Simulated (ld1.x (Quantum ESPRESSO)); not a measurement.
## Pseudopotential generation, with input and output: Nd

Neodymium (Nd, Z = 60), core [Kr] 4d10 5s2, reference valence 4f3.5 5p6 5d0.5 6s2 6p0, valence charge 12. Level asked for: TM potential, PBEsol, scalar-relativistic, made with ld1.x (Quantum ESPRESSO) 7.5.

**Input**
```
 &input
   title='Nd', zed=60., rel=1, dft='PBESOL', iswitch=3,
   config='[Xe] 4f3.5 5d0.5 6s2 6p0',
   nld=4, rlderiv=3.95, eminld=-4.0, emaxld=5.0, deld=0.02
 /
 &inputp
   pseudotype=2, tm=.true., lloc=-1, rcloc=1.70,
   nlcc=.true., rcore=0.75,
   file_pseudopw='Nd.UPF', file_wfcaegen='ae.wfc', file_wfcncgen='nc.wfc', file_beta='beta', file_chi='chi'
 /
4
6S  1  0   2.00   0.00  1.80  1.80  0.0
5P  2  1   6.00   0.00  0.75  0.75  0.0
5D  3  2   0.50   0.00  3.65  3.65  0.0
4F  4  3   3.50   0.00  1.00  1.00  0.0
 &test
   configts(1)='4f3.5 5p6 5d0.5 6s2 6p0'
 /
```

Command:
```bash
ld1.x < Nd.in > Nd.out
```

**Log**
```
     Program LD1 v.7.5
     --------------------------- All-electron run ----------------------------

     Nd
     scalar relativistic calculation

     atomic number is 60.00
     dft =PBESOL   lsd =0 sic =0 latt =0  beta=0.20 tr2=1.0E-14
     Exchange-correlation= PBESOL
                           (   1   4  10   8   0   0   0)
     mesh =1257 r(mesh) = 100.04854 a.u. xmin = -7.00 dx = 0.01250
     1 Ry =  13.60569312 eV, c = 137.03599908

     n l     nl                  e(Ry)          e(Ha)          e(eV)
     1 0     1S 1( 2.00)     -3188.9127     -1594.4564    -43387.3679
     2 0     2S 1( 2.00)      -515.9979      -257.9989     -7020.5087
     2 1     2P 1( 6.00)      -461.3432      -230.6716     -6276.8944
     3 0     3S 1( 2.00)      -112.1360       -56.0680     -1525.6884
     3 1     3P 1( 6.00)       -94.9026       -47.4513     -1291.2150
     4 0     4S 1( 2.00)       -22.4717       -11.2359      -305.7436
     4 1     4P 1( 6.00)       -16.8218        -8.4109      -228.8722
     3 2     3D 1(10.00)       -70.9830       -35.4915      -965.7725
     5 0     5S 1( 2.00)        -3.0920        -1.5460       -42.0684
     5 1     5P 1( 6.00)        -1.7174        -0.8587       -23.3667
     4 2     4D 1(10.00)        -8.7911        -4.3955      -119.6089
     4 3     4F 1( 3.50)        -0.3084        -0.1542        -4.1962
     5 2     5D 1( 0.50)        -0.1786        -0.0893        -2.4299
     6 0     6S 1( 2.00)        -0.2736        -0.1368        -3.7222
     6 1     6P 1( 0.00)        -0.0943        -0.0471        -1.2825

     final scf error:  6.5E-15 reached in  31 iterations

     Etot =  -19240.910684 Ry,   -9620.455342 Ha, -261785.926167 eV

     Ekin =   20478.164502 Ry,   10239.082251 Ha,  278619.621930 eV
     Encl =  -46727.673270 Ry,  -23363.836635 Ha, -635762.382865 eV
     Eh   =    7445.475821 Ry,    3722.737911 Ha,  101300.859177 eV
     Exc  =    -436.877736 Ry,    -218.438868 Ha,   -5944.024409 eV

     normalization and overlap integrals

     s(1S/1S) =  1.000000  <r> =   0.0236  <r2> =    0.0008  r(max) =   0.0151
     s(2S/2S) =  1.000000  <r> =   0.1010  <r2> =    0.0120  r(max) =   0.0857
     s(2P/2P) =  1.000000  <r> =   0.0888  <r2> =    0.0096  r(max) =   0.0693
     s(3S/3S) =  1.000000  <r> =   0.2665  <r2> =    0.0811  r(max) =   0.2449
     s(3P/3P) =  1.000000  <r> =   0.2646  <r2> =    0.0811  r(max) =   0.2389
     s(4S/4S) =  1.000000  <r> =   0.6070  <r2> =    0.4158  r(max) =   0.5659
     s(4P/4P) =  1.000000  <r> =   0.6426  <r2> =    0.4696  r(max) =   0.5875
     s(3D/3D) =  1.000000  <r> =   0.2418  <r2> =    0.0688  r(max) =   0.1956
     s(5S/5S) =  1.000000  <r> =   1.4604  <r2> =    2.3986  r(max) =   1.3076
     s(5P/5P) =  1.000000  <r> =   1.7069  <r2> =    3.3104  r(max) =   1.4816
     s(4D/4D) =  1.000000  <r> =   0.7055  <r2> =    0.5776  r(max) =   0.6176
     s(4F/4F) =  1.000000  <r> =   1.0530  <r2> =    1.5122  r(max) =   0.6575
     s(5D/5D) =  1.000000  <r> =   3.0747  <r2> =   11.6265  r(max) =   2.1558
     s(6S/6S) =  1.000000  <r> =   4.2984  <r2> =   20.9347  r(max) =   3.6901
     s(6P/6P) =  1.000000  <r> =   5.8942  <r2> =   39.9224  r(max) =   4.8581

     ------------------------ End of All-electron run ------------------------

     --------------------- Generating NC pseudopotential ---------------------

      Generating local potential from pseudized AE potential:
      Matching radius rcloc =   1.7000

      Local pseudo, rcloc= 1.700 Estimated cut-off energy=     8.61 Ry

      Computing core charge for nlcc:

       r > 0.75 : true rho core
       r < 0.75 : rho core = a sin(br)/r    a=  57.50  b=   3.30

      Integrated core pseudo-charge :  21.51

      Wfc   6S  rcut= 1.787  Using Troullier-Martins method

      Wfc   5P  rcut= 0.745  Using Troullier-Martins method

      Wfc   5D  rcut= 3.690  Using Troullier-Martins method

      Wfc   4F  rcut= 1.006  Using Troullier-Martins method

       Warning: n=2, l=1 expected 0 nodes, found 3
       Setting wfc to zero for this iteration
       (This warning will only be printed once per wavefunction)

       Warning: n=1, l=0 expected 0 nodes, found 2
       Setting wfc to zero for this iteration
       (This warning will only be printed once per wavefunction)

     ------------------- End of pseudopotential generation -------------------

     --------------------------- All-electron run ----------------------------

     Nd
     scalar relativistic calculation

     atomic number is 60.00
     dft =PBESOL   lsd =0 sic =0 latt =0  beta=0.20 tr2=1.0E-14
     Exchange-correlation= PBESOL
                           (   1   4  10   8   0   0   0)
     mesh =1257 r(mesh) = 100.04854 a.u. xmin = -7.00 dx = 0.01250
     1 Ry =  13.60569312 eV, c = 137.03599908

     n l     nl                  e(Ry)          e(Ha)          e(eV)
     1 0     1S 1( 2.00)     -3188.9127     -1594.4564    -43387.3679
     2 0     2S 1( 2.00)      -515.9979      -257.9989     -7020.5087
     2 1     2P 1( 6.00)      -461.3432      -230.6716     -6276.8944
     3 0     3S 1( 2.00)      -112.1360       -56.0680     -1525.6884
     3 1     3P 1( 6.00)       -94.9026       -47.4513     -1291.2150
     4 0     4S 1( 2.00)       -22.4717       -11.2359      -305.7436
     4 1     4P 1( 6.00)       -16.8218        -8.4109      -228.8722
     3 2     3D 1(10.00)       -70.9830       -35.4915      -965.7725
     5 0     5S 1( 2.00)        -3.0920        -1.5460       -42.0684
     5 1     5P 1( 6.00)        -1.7174        -0.8587       -23.3667
     4 2     4D 1(10.00)        -8.7911        -4.3955      -119.6089
     4 3     4F 1( 3.50)        -0.3084        -0.1542        -4.1962
     5 2     5D 1( 0.50)        -0.1786        -0.0893        -2.4299
     6 0     6S 1( 2.00)        -0.2736        -0.1368        -3.7222
     6 1     6P 1( 0.00)        -0.0943        -0.0471        -1.2825

     final scf error:  6.5E-15 reached in  31 iterations

     Etot =  -19240.910684 Ry,   -9620.455342 Ha, -261785.926167 eV

     Ekin =   20478.164502 Ry,   10239.082251 Ha,  278619.621930 eV
     Encl =  -46727.673270 Ry,  -23363.836635 Ha, -635762.382865 eV
     Eh   =    7445.475821 Ry,    3722.737911 Ha,  101300.859177 eV
     Exc  =    -436.877736 Ry,    -218.438868 Ha,   -5944.024409 eV

     normalization and overlap integrals

     s(1S/1S) =  1.000000  <r> =   0.0236  <r2> =    0.0008  r(max) =   0.0151
     s(2S/2S) =  1.000000  <r> =   0.1010  <r2> =    0.0120  r(max) =   0.0857
     s(2P/2P) =  1.000000  <r> =   0.0888  <r2> =    0.0096  r(max) =   0.0693
     s(3S/3S) =  1.000000  <r> =   0.2665  <r2> =    0.0811  r(max) =   0.2449
     s(3P/3P) =  1.000000  <r> =   0.2646  <r2> =    0.0811  r(max) =   0.2389
     s(4S/4S) =  1.000000  <r> =   0.6070  <r2> =    0.4158  r(max) =   0.5659
     s(4P/4P) =  1.000000  <r> =   0.6426  <r2> =    0.4696  r(max) =   0.5875
     s(3D/3D) =  1.000000  <r> =   0.2418  <r2> =    0.0688  r(max) =   0.1956
     s(5S/5S) =  1.000000  <r> =   1.4604  <r2> =    2.3986  r(max) =   1.3076
     s(5P/5P) =  1.000000  <r> =   1.7069  <r2> =    3.3104  r(max) =   1.4816
     s(4D/4D) =  1.000000  <r> =   0.7055  <r2> =    0.5776  r(max) =   0.6176
     s(4F/4F) =  1.000000  <r> =   1.0530  <r2> =    1.5122  r(max) =   0.6575
     s(5D/5D) =  1.000000  <r> =   3.0747  <r2> =   11.6265  r(max) =   2.1558
     s(6S/6S) =  1.000000  <r> =   4.2984  <r2> =   20.9347  r(max) =   3.6901
     s(6P/6P) =  1.000000  <r> =   5.8942  <r2> =   39.9224  r(max) =   4.8581

     ------------------------ End of All-electron run ------------------------

     Computing logarithmic derivative in   3.95280

       Warning: n=3, l=2 expected 0 nodes, found 1
       Setting wfc to zero for this iteration
       (This warning will only be printed once per wavefunction)

       Warning: n=4, l=3 expected 0 nodes, found 1
       Setting wfc to zero for this iteration
       (This warning will only be printed once per wavefunction)

 %%%%%%%%%%%%%%%%%%%%%%%%%%%%%%%%%%%%%%%%%%%%%%%%%%%%%%%%%%%%%%%%%%%%%%%%%%%%%%
     Error in routine run_pseudo (1):
     Errors in PS-KS equation
 %%%%%%%%%%%%%%%%%%%%%%%%%%%%%%%%%%%%%%%%%%%%%%%%%%%%%%%%%%%%%%%%%%%%%%%%%%%%%%

     stopping ...
```

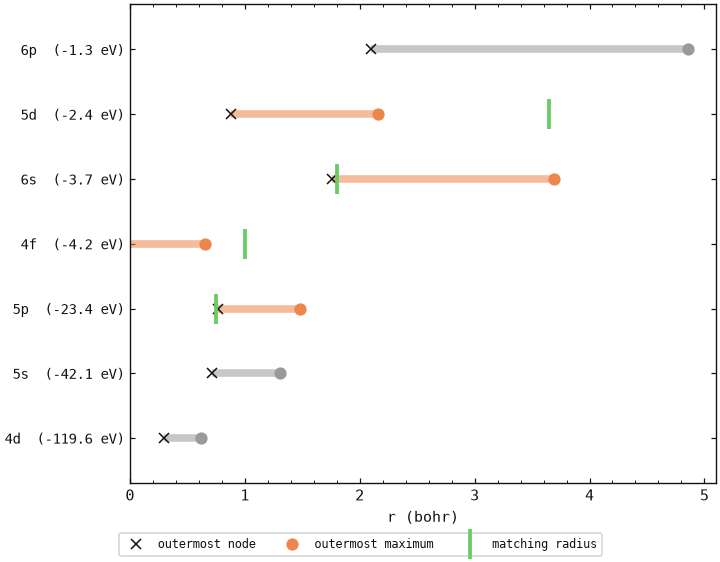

Outer shells of the all-electron reference atom: each bar runs from the outermost node (or the nucleus) to the outermost maximum of u(r); the tick is the radius chosen for the pseudo-wave. Shells without a tick have no pseudo-wave of their own. Levels, nodes and maxima are from ld1.x, scalar-relativistic.

- Radii against the shells: 5p: 0.75 bohr, inside the outermost node; 4f: 1.00 bohr, outside the maximum; 6s: 1.80 bohr, between node and maximum; 5d: 3.65 bohr, outside the maximum.

**Outcome**

- outcome: ended with an error
- hardware: 1 CPU thread, shared host
- wall time: 1.3 s

**What went wrong**

The generator stopped with the message “run_pseudo: Errors in PS-KS equation”. In words: the pseudo-atom solver did not find the valence states with the expected number of nodes, which is the usual sign of a ghost state. The 5p radius (0.750 bohr) lies inside the outermost all-electron node (0.769 bohr).
